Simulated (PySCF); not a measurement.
TaF (charge +1, quartet)

```xyz
2

Ta    0.0000    0.0000   -0.1687
F     0.0000    0.0000    1.6063
```

Core potentials replace the inner electrons of Ta.

Method: PBE0/def2-TZVPPD, non-relativistic Hamiltonian with scalar-relativistic core potentials where named, at a bond length of 1.775 Å in PySCF.

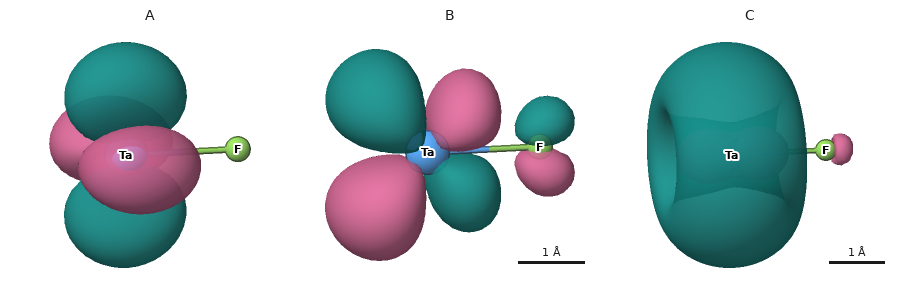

Figure 1. Three frontier α-spin orbitals, each drawn at the value that holds 80 % of its norm (teal and pink are the two phases), in no order; of a degenerate pair one member is drawn.

> Label each orbital by symmetry, say whether it is occupied, and order them by energy.

Orbital C: σ, occupied in this spin, −13.07 eV; almost wholly on Ta.
Orbital A: δ, occupied in this spin, −12.78 eV; almost wholly on Ta.
Orbital B: π, empty in this spin, −9.25 eV; mainly on Ta (95 %).

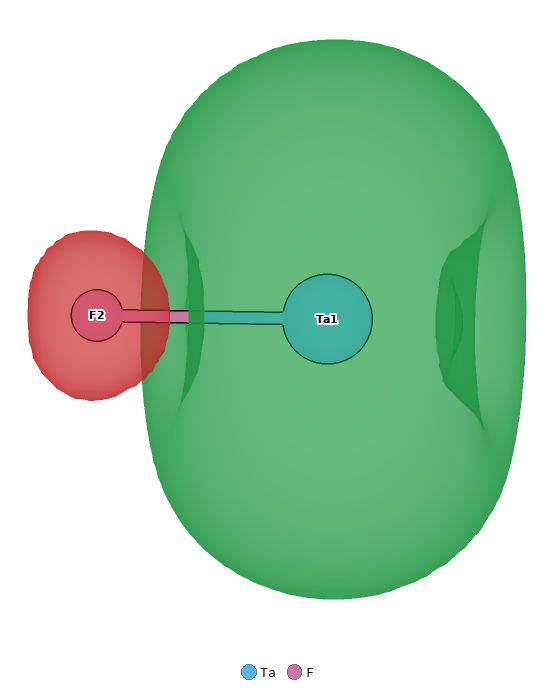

Figure 2. Isosurfaces of the spin density at +0.015 (green) and −0.015 e/Å³ (red), seen from one side.

> Where is the unpaired spin?

The unpaired spin (3 electrons) lies mostly on Ta1 (about 3.0), in electrons by Hirshfeld's partition.

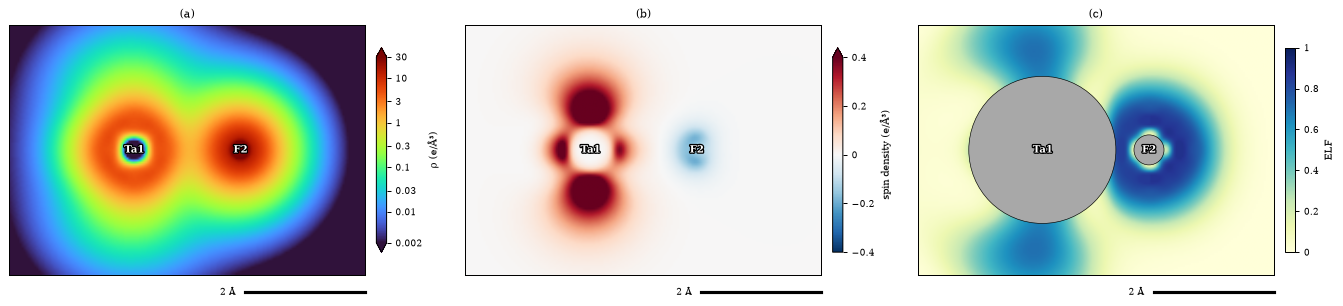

Figure 3. (a) electron density; (b) spin density; (c) ELF on a plane that holds the molecular axis. Grey discs cover the atomic cores in the ELF map.

> What do the fields say about this system?

- The section cuts through Ta and F sites.
- Ta–F (1.77 Å): ρ is about 1.4 e/Å³ halfway; the ELF peaks at about 0.85 in the valence shell of F, 0.5 Å from its nucleus, and drops to about 0.30 between the two atoms.
